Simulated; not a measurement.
# Si36C35 defect cell: relaxing the atoms and single point

The task, for Si36C35 defect cell: 2 runs in a chain (relaxing the atoms and single point).

Program: an electronic-structure code. Level of theory: DFT PBE, scalar-relativistic, plane waves, PAW, and further levels as typed in the inputs. These are calculated values, not measurements.

### 1 The starting structure

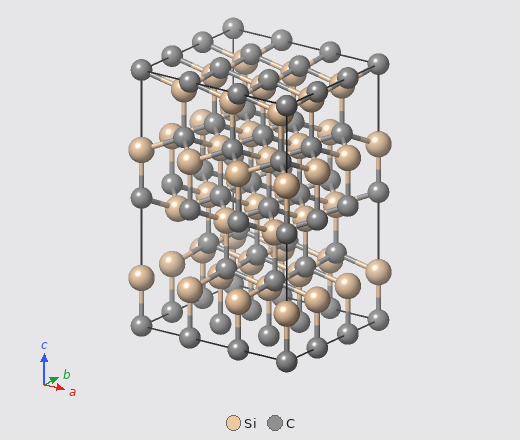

The starting structure, seen slightly off an axis (silicon light orange, carbon grey). Atoms on the faces are drawn again on the opposite ones.

The input asks for a charge of +2 e on the cell.

Coordinates:

```
CELL_PARAMETERS angstrom
9.21900 0.00000 0.00000
-4.60950 7.98389 0.00000
0.00000 0.00000 10.05300
ATOMIC_POSITIONS crystal
Si 0.22222 0.11111 0.93784
Si 0.11111 0.22222 0.43784
Si 0.00000 0.00000 0.68789
Si 0.00000 0.00000 0.18789
Si 0.22222 0.44444 0.93784
Si 0.11111 0.55556 0.43784
Si 0.00000 0.33333 0.68789
Si 0.00000 0.33333 0.18789
Si 0.22222 0.77778 0.93784
Si 0.11111 0.88889 0.43784
Si 0.00000 0.66667 0.68789
Si 0.00000 0.66667 0.18789
Si 0.55556 0.11111 0.93784
Si 0.44444 0.22222 0.43784
Si 0.33333 0.00000 0.68789
Si 0.33333 0.00000 0.18789
Si 0.55556 0.44444 0.93784
Si 0.44444 0.55556 0.43784
Si 0.33333 0.33333 0.68789
Si 0.33333 0.33333 0.18789
Si 0.55556 0.77778 0.93784
Si 0.44444 0.88889 0.43784
Si 0.33333 0.66667 0.68789
Si 0.33333 0.66667 0.18789
Si 0.88889 0.11111 0.93784
Si 0.77778 0.22222 0.43784
Si 0.66667 0.00000 0.68789
Si 0.66667 0.00000 0.18789
Si 0.88889 0.44444 0.93784
Si 0.77778 0.55556 0.43784
Si 0.66667 0.33333 0.68789
Si 0.66667 0.33333 0.18789
Si 0.88889 0.77778 0.93784
Si 0.77778 0.88889 0.43784
Si 0.66667 0.66667 0.68789
Si 0.66667 0.66667 0.18789
C 0.22222 0.11111 0.74980
C 0.00000 0.00000 0.50046
C 0.00000 0.00000 0.00046
C 0.22222 0.44444 0.74980
C 0.11111 0.55556 0.24980
C 0.00000 0.33333 0.50046
C 0.00000 0.33333 0.00046
C 0.22222 0.77778 0.74980
C 0.11111 0.88889 0.24980
C 0.00000 0.66667 0.50046
C 0.00000 0.66667 0.00046
C 0.55556 0.11111 0.74980
C 0.44444 0.22222 0.24980
C 0.33333 0.00000 0.50046
C 0.33333 0.00000 0.00046
C 0.55556 0.44444 0.74980
C 0.44444 0.55556 0.24980
C 0.33333 0.33333 0.50046
C 0.33333 0.33333 0.00046
C 0.55556 0.77778 0.74980
C 0.44444 0.88889 0.24980
C 0.33333 0.66667 0.50046
C 0.33333 0.66667 0.00046
C 0.88889 0.11111 0.74980
C 0.77778 0.22222 0.24980
C 0.66667 0.00000 0.50046
C 0.66667 0.00000 0.00046
C 0.88889 0.44444 0.74980
C 0.77778 0.55556 0.24980
C 0.66667 0.33333 0.50046
C 0.66667 0.33333 0.00046
C 0.88889 0.77778 0.74980
C 0.77778 0.88889 0.24980
C 0.66667 0.66667 0.50046
C 0.66667 0.66667 0.00046
```

### 2 Relaxing the atoms: Si36C35 defect cell, no spin, charge +2

input.yaml

```yaml
crystal:
  lattice:
    - [9.219, 0.0, 0.0]
    - [-4.6095, 7.9838882, 0.0]
    - [0.0, 0.0, 10.053]
  atoms:
    - { symbol: Si, position: [0.222222222, 0.111111111, 0.93784198] }
    - { symbol: Si, position: [0.111111111, 0.222222222, 0.43784198] }
    - { symbol: Si, position: [0.0, 0.0, 0.68789438] }
    - { symbol: Si, position: [0.0, 0.0, 0.18789438] }
    - { symbol: Si, position: [0.222222222, 0.444444444, 0.93784198] }
    - { symbol: Si, position: [0.111111111, 0.555555556, 0.43784198] }
    - { symbol: Si, position: [0.0, 0.333333333, 0.68789438] }
    - { symbol: Si, position: [0.0, 0.333333333, 0.18789438] }
    - { symbol: Si, position: [0.222222222, 0.777777778, 0.93784198] }
    - { symbol: Si, position: [0.111111111, 0.888888889, 0.43784198] }
    - { symbol: Si, position: [0.0, 0.666666667, 0.68789438] }
    - { symbol: Si, position: [0.0, 0.666666667, 0.18789438] }
    - { symbol: Si, position: [0.555555556, 0.111111111, 0.93784198] }
    - { symbol: Si, position: [0.444444444, 0.222222222, 0.43784198] }
    - { symbol: Si, position: [0.333333333, 0.0, 0.68789438] }
    - { symbol: Si, position: [0.333333333, 0.0, 0.18789438] }
    - { symbol: Si, position: [0.555555556, 0.444444444, 0.93784198] }
    - { symbol: Si, position: [0.444444444, 0.555555556, 0.43784198] }
    - { symbol: Si, position: [0.333333333, 0.333333333, 0.68789438] }
    - { symbol: Si, position: [0.333333333, 0.333333333, 0.18789438] }
    - { symbol: Si, position: [0.555555556, 0.777777778, 0.93784198] }
    - { symbol: Si, position: [0.444444444, 0.888888889, 0.43784198] }
    - { symbol: Si, position: [0.333333333, 0.666666667, 0.68789438] }
    - { symbol: Si, position: [0.333333333, 0.666666667, 0.18789438] }
    - { symbol: Si, position: [0.888888889, 0.111111111, 0.93784198] }
    - { symbol: Si, position: [0.777777778, 0.222222222, 0.43784198] }
    - { symbol: Si, position: [0.666666667, 0.0, 0.68789438] }
    - { symbol: Si, position: [0.666666667, 0.0, 0.18789438] }
    - { symbol: Si, position: [0.888888889, 0.444444444, 0.93784198] }
    - { symbol: Si, position: [0.777777778, 0.555555556, 0.43784198] }
    - { symbol: Si, position: [0.666666667, 0.333333333, 0.68789438] }
    - { symbol: Si, position: [0.666666667, 0.333333333, 0.18789438] }
    - { symbol: Si, position: [0.888888889, 0.777777778, 0.93784198] }
    - { symbol: Si, position: [0.777777778, 0.888888889, 0.43784198] }
    - { symbol: Si, position: [0.666666667, 0.666666667, 0.68789438] }
    - { symbol: Si, position: [0.666666667, 0.666666667, 0.18789438] }
    - { symbol: C, position: [0.222222222, 0.111111111, 0.74980259] }
    - { symbol: C, position: [0.0, 0.0, 0.50046005] }
    - { symbol: C, position: [0.0, 0.0, 0.00046005] }
    - { symbol: C, position: [0.222222222, 0.444444444, 0.74980259] }
    - { symbol: C, position: [0.111111111, 0.555555556, 0.24980259] }
    - { symbol: C, position: [0.0, 0.333333333, 0.50046005] }
    - { symbol: C, position: [0.0, 0.333333333, 0.00046005] }
    - { symbol: C, position: [0.222222222, 0.777777778, 0.74980259] }
    - { symbol: C, position: [0.111111111, 0.888888889, 0.24980259] }
    - { symbol: C, position: [0.0, 0.666666667, 0.50046005] }
    - { symbol: C, position: [0.0, 0.666666667, 0.00046005] }
    - { symbol: C, position: [0.555555556, 0.111111111, 0.74980259] }
    - { symbol: C, position: [0.444444444, 0.222222222, 0.24980259] }
    - { symbol: C, position: [0.333333333, 0.0, 0.50046005] }
    - { symbol: C, position: [0.333333333, 0.0, 0.00046005] }
    - { symbol: C, position: [0.555555556, 0.444444444, 0.74980259] }
    - { symbol: C, position: [0.444444444, 0.555555556, 0.24980259] }
    - { symbol: C, position: [0.333333333, 0.333333333, 0.50046005] }
    - { symbol: C, position: [0.333333333, 0.333333333, 0.00046005] }
    - { symbol: C, position: [0.555555556, 0.777777778, 0.74980259] }
    - { symbol: C, position: [0.444444444, 0.888888889, 0.24980259] }
    - { symbol: C, position: [0.333333333, 0.666666667, 0.50046005] }
    - { symbol: C, position: [0.333333333, 0.666666667, 0.00046005] }
    - { symbol: C, position: [0.888888889, 0.111111111, 0.74980259] }
    - { symbol: C, position: [0.777777778, 0.222222222, 0.24980259] }
    - { symbol: C, position: [0.666666667, 0.0, 0.50046005] }
    - { symbol: C, position: [0.666666667, 0.0, 0.00046005] }
    - { symbol: C, position: [0.888888889, 0.444444444, 0.74980259] }
    - { symbol: C, position: [0.777777778, 0.555555556, 0.24980259] }
    - { symbol: C, position: [0.666666667, 0.333333333, 0.50046005] }
    - { symbol: C, position: [0.666666667, 0.333333333, 0.00046005] }
    - { symbol: C, position: [0.888888889, 0.777777778, 0.74980259] }
    - { symbol: C, position: [0.777777778, 0.888888889, 0.24980259] }
    - { symbol: C, position: [0.666666667, 0.666666667, 0.50046005] }
    - { symbol: C, position: [0.666666667, 0.666666667, 0.00046005] }
total_charge: 2
scf:
  occupations: { method: gaussian, width: 0.02 }
output:
  forces: true
  stress: false
  eigenvalues: true
  charged_corrections: { epsilon: 9.9 }
kpoints:
  mp_grid: { grid: [2, 2, 2] }
relax:
  f_tol: 0.02
  max_steps: 60
```

Run with:

```bash
> dft run input.yaml --threads 8 --pin off --max-ram 32768MiB --backend cpu --events-out ev --progress --plain --runs-dir out
```

The program printed:

```text
Warning: RAYON_NUM_THREADS=8 ignored (pool sized by the plan → 8); use --threads N
Engine: dft, x86_64-unknown-linux-gnu
Pseudopotentials: kind: paw
Pseudopotential: Si, paw, valence charge 4, recommended cutoff 420 eV (normal), Si.paw
Pseudopotential: C, paw, valence charge 4, recommended cutoff 420 eV (normal), C.paw
Functional definition: PBE
  parameter kappa = 0.804
  parameter beta = 0.06672455060314922
  exchange = pbe_x(kappa = kappa, mu = beta*pi^2/3)
  correlation = pbe_c(beta = beta)
Crystal: 71 atoms, lattice volume = 739.936 Å³
Basis set: ecut = 420 eV, 14445 PW (Γ), exchange–correlation on 128×128×144 points (8 copies of the dense FFT grid, shifted against one another)
Bands: 212, of which v1, the nominal top of the filled ones, is band 141 counted from 1 (140 counted from 0)
Symmetry: 6 space group operations
Space group: P3m1 (ITA 156), of the structure as read, at distance tolerance 9.0e-5 Å
k-points: 4 of 8
Non-local potential: Si, projectors of the file, l = 0: 2, l = 1: 2, l = 2: 2
Non-local potential: C, projectors of the file, l = 0: 2, l = 1: 2, l = 2: 1
PAW form: soft (Blöchl's): semilocal exchange-correlation on the pseudo side does not see the compensation charge
PAW one-centre angular grid: Si, 110 points (default); XC on 64 Gauss nodes
PAW one-centre angular grid: C, 110 points (default); XC on 64 Gauss nodes
Initial density: superposition of atomic densities (neutral atoms scaled as one to the charged cell's electrons: chi_scale 0, normalization atom), corrected by the library's trained network
Initial wavefunctions: pseudopotential atomic-orbital guess
Functional: x = pbe(κ = 0.804, μ = 0.2195149727645171), c = pbe(β = 0.06672455060314922)
SCF iter   1: F=—  HF=-31704.086016 eV  |F-HF|=—  |Δ(HF+E_count)|=         —  Δρ=7.47e-3  dr2=2.67e0  ethr=1.77e-3  ⟨swp⟩=5.8  Hψ=3806  notcnv=0  defer=115
preconditioner: auto → Resta (q_TF=auto, 2.323 Å⁻¹)  ε∞=4.8  [insulator: Δε(μ)=1.640 eV  Ē_g=11.822 eV  σ=0.020 eV  W_gap=1.00  n_scr=156 (ndim 8)  ℏωp=22.9 eV  f_vac=0.000  D(μ)=0.00/eV (n_scr^D=0)  ε∞_Penn≈4.8]
SCF iter   2: F=—  HF=-31703.554406 eV  |F-HF|=—  |Δ(HF+E_count)|=   5.32e-1  Δρ=3.59e-3  dr2=3.79e-1  ethr=9.46e-4  ⟨swp⟩=3.0  Hψ=1117  notcnv=0  defer=243
SCF iter   3: F=—  HF=-31703.456196 eV  |F-HF|=—  |Δ(HF+E_count)|=   9.82e-2  Δρ=1.36e-3  dr2=2.00e-2  ethr=1.34e-4  ⟨swp⟩=3.2  Hψ=1056  notcnv=0  defer=261
SCF iter   4: F=—  HF=-31703.450126 eV  |F-HF|=—  |Δ(HF+E_count)|=   6.07e-3  Δρ=3.76e-4  dr2=1.37e-3  ethr=7.09e-6  ⟨swp⟩=2.0  Hψ=1326  notcnv=0  defer=261
SCF iter   5: F=—  HF=-31703.449861 eV  |F-HF|=—  |Δ(HF+E_count)|=   2.65e-4  Δρ=9.84e-5  dr2=7.25e-5  ethr=4.87e-7  ⟨swp⟩=2.0  Hψ=1179  notcnv=0  defer=261
SCF iter   6: F=-31703.449877 eV  HF=-31703.449882 eV  |F-HF|=4.88e-6  |Δ(HF+E_count)|=   2.12e-5  Δρ=2.85e-5  dr2=8.72e-6  ethr=3.55e-9  ⟨swp⟩=14.0  Hψ=5311  notcnv=0
SCF 1 converged in 6 iterations: F = -31703.449877 eV  dr2 = 8.72e-6
relax step   1: F+E_penalty+E_count = -31703.44987688 eV  Δ(F+E_penalty+E_count) = +0.000e0 eV  max|allowed force component| = 1.667e0 eV/Å  Δτ_max = 0.0000 Å  (6 SCF iters, dr2 threshold 1.00e-5 eV, accepted)
[... 10 lines left out ...]
relax step   2: F+E_penalty+E_count = -31703.91001571 eV  Δ(F+E_penalty+E_count) = -4.601e-1 eV  max|allowed force component| = 5.872e-1 eV/Å  Δτ_max = 0.1190 Å  (5 SCF iters, dr2 threshold 1.00e-4 eV, accepted)
[... 22 lines left out ...]
relax step   5: F+E_penalty+E_count = -31704.01334884 eV  Δ(F+E_penalty+E_count) = -9.454e-5 eV  max|allowed force component| = 1.144e-2 eV/Å  Δτ_max = 0.0024 Å  (4 SCF iters, accepted)
SCF converged after 4 iterations
Free energy (F): -31704.013349 eV
Harris-Foulkes:  -31704.013349 eV  (|F-HF|=9.74e-9)
Internal energy: -31704.013349 eV  (E = F + TS)
E sigma→0 (E₀):  -31704.013349 eV
Fermi energy:    10.194446 eV
--- Per-component energies (eV) ---
  E_band       = 996.407451
  E_kinetic    = 4764.823056
  E_local      = -3869.471775  (includes V_loc(G=0)·N_el)
  E_nonlocal   = 1834.888067
[... 112 lines left out ...]
    - { symbol: Si, position: [0.3452683617930445, 0.3393008475631889, 0.18453347931557698] }
    - { symbol: Si, position: [0.5553178602631845, 0.7780154730701491, 0.9370663202822844] }
    - { symbol: Si, position: [0.44444444444444453, 0.8888888888888891, 0.4382531686806428] }
    - { symbol: Si, position: [0.33367940282479047, 0.667358805649581, 0.6881764913285987] }
    - { symbol: Si, position: [0.3341898552251013, 0.6683797104502027, 0.18649293131370787] }
    - { symbol: Si, position: [0.887219787809429, 0.11027656057138113, 0.93704641875244] }
    - { symbol: Si, position: [0.776048569548605, 0.2211125730539042, 0.43901426132355237] }
    - { symbol: Si, position: [0.6659745276837528, -0.00034606949145706706, 0.6881764913285987] }
    - { symbol: Si, position: [0.6649536228831312, -0.0008565218917678323, 0.18649293131370787] }
    - { symbol: Si, position: [0.8883456558790496, 0.44498767745428397, 0.9375333128167872] }
    - { symbol: Si, position: [0.7777777777777779, 0.5555555555555557, 0.4385700329945138] }
    - { symbol: Si, position: [0.6662927821622538, 0.33258556432450787, 0.6882553811017802] }
    - { symbol: Si, position: [0.6674570963888656, 0.3349141927777313, 0.18682681338309692] }
    - { symbol: Si, position: [0.8883456558790495, 0.776691311758099, 0.9375333128167872] }
    - { symbol: Si, position: [0.776048569548605, 0.8882693298280343, 0.43901426132355237] }
    - { symbol: Si, position: [0.666292782162254, 0.6670405511710795, 0.6882553811017802] }
    - { symbol: Si, position: [0.6674570963888656, 0.6658762369444677, 0.18682681338309692] }
    - { symbol: C, position: [0.22224391371664387, 0.11108941961668953, 0.749534694967082] }
    - { symbol: C, position: [-0.00023407174444588826, -0.00046814348889172964, 0.49825646340305213] }
    - { symbol: C, position: [0.0012062368020458365, 0.00241247360409172, 0.0009294282298988232] }
    - { symbol: C, position: [0.22224391371664384, 0.4444878274332877, 0.749534694967082] }
    - { symbol: C, position: [0.1126306828361571, 0.5554239295603702, 0.2506701527077309] }
    - { symbol: C, position: [-0.00023407174444589618, 0.3335674050777792, 0.49825646340305213] }
    - { symbol: C, position: [0.0012062368020458458, 0.3321270965312876, 0.0009294282298988232] }
    - { symbol: C, position: [0.22231152338713894, 0.7778224283602363, 0.7496888828127918] }
    - { symbol: C, position: [0.11263068283615696, 0.8905400866091205, 0.2506701527077309] }
    - { symbol: C, position: [-0.00015410450483249738, 0.6665896144142507, 0.5005207708390698] }
    - { symbol: C, position: [0.00027811567076629906, 0.66680572450205, 0.00036812112483217287] }
    - { symbol: C, position: [0.5555109049730973, 0.11102180994619446, 0.7496888828127918] }
    - { symbol: C, position: [0.44279324672421294, 0.22070265049717638, 0.2506701527077309] }
    - { symbol: C, position: [0.33344675628758175, -0.00011342295424840359, 0.5005427369493669] }
    - { symbol: C, position: [0.3334236159042335, -9.028257090008456e-5, 0.00017676880214361425] }
    - { symbol: C, position: [0.5550302207710275, 0.4441817770521805, 0.7495180340335329] }
    - { symbol: C, position: [0.442793246724213, 0.5554239295603702, 0.2506701527077309] }
    - { symbol: C, position: [0.3338014768222251, 0.3335674050777792, 0.49825646340305213] }
    - { symbol: C, position: [0.33092085972924173, 0.3321270965312876, 0.0009294282298988232] }
    - { symbol: C, position: [0.5555109049730972, 0.7778224283602363, 0.7496888828127918] }
    - { symbol: C, position: [0.44444444444444453, 0.8888888888888891, 0.24996589907517525] }
    - { symbol: C, position: [0.33344675628758186, 0.6668935125751638, 0.5005427369493669] }
    - { symbol: C, position: [0.33342361590423353, 0.6668472318084672, 0.0001767688021436142] }
    - { symbol: C, position: [0.8888455059000461, 0.11108941961668953, 0.749534694967082] }
    - { symbol: C, position: [0.7779094037729635, 0.22070265049717638, 0.2506701527077309] }
    - { symbol: C, position: [0.66643982075817, -0.00011342295424840359, 0.5005427369493669] }
    - { symbol: C, position: [0.6664861015248666, -9.028257090008459e-5, 0.00017676880214361425] }
    - { symbol: C, position: [0.889151556281153, 0.4441817770521805, 0.7495180340335329] }
    - { symbol: C, position: [0.7777777777777779, 0.5555555555555557, 0.25009876194829306] }
    - { symbol: C, position: [0.6667437189190829, 0.3334874378381659, 0.5005207708390698] }
    - { symbol: C, position: [0.6665276088312835, 0.33305521766256696, 0.00036812112483217287] }
    - { symbol: C, position: [0.8891515562811529, 0.778303112562306, 0.7495180340335329] }
    - { symbol: C, position: [0.7779094037729635, 0.8905400866091205, 0.2506701527077309] }
    - { symbol: C, position: [0.666743718919083, 0.6665896144142507, 0.5005207708390698] }
    - { symbol: C, position: [0.6665276088312835, 0.66680572450205, 0.00036812112483217287] }
```

Run time: 2.6 min. Hardware: 8 threads of AMD EPYC (Zen 3), shared host; peak memory 3.4 GiB.

Step by step:

| step | energy from step 1 (eV/cell) | largest force component (eV/Å) |
| --- | --- | --- |
| 1 | 0.0000 | 1.6669 |
| 2 | -0.4601 | 0.5872 |
| 3 | -0.5524 | 0.1920 |
| 4 | -0.5634 | 0.0211 |
| 5 | -0.5635 | 0.0114 |

Step 1 is the start.

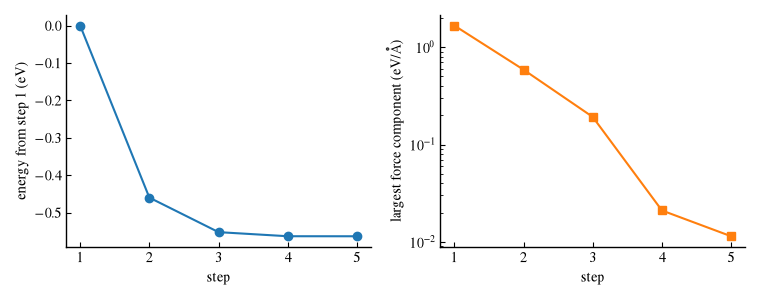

Energy and largest force along the relaxation.

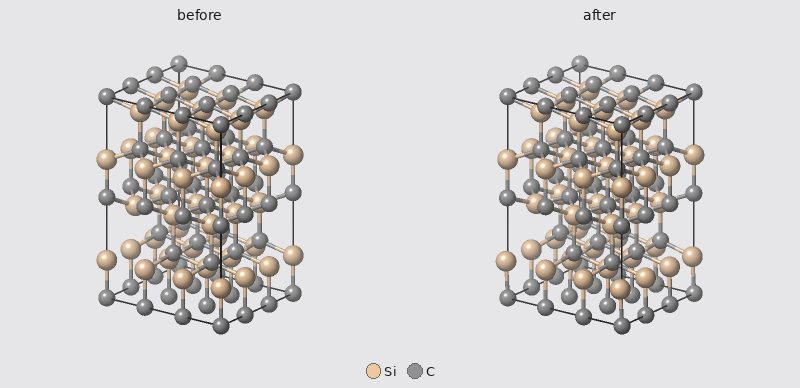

Before and after, at one scale.

(Part 1 of 2 ends here.)
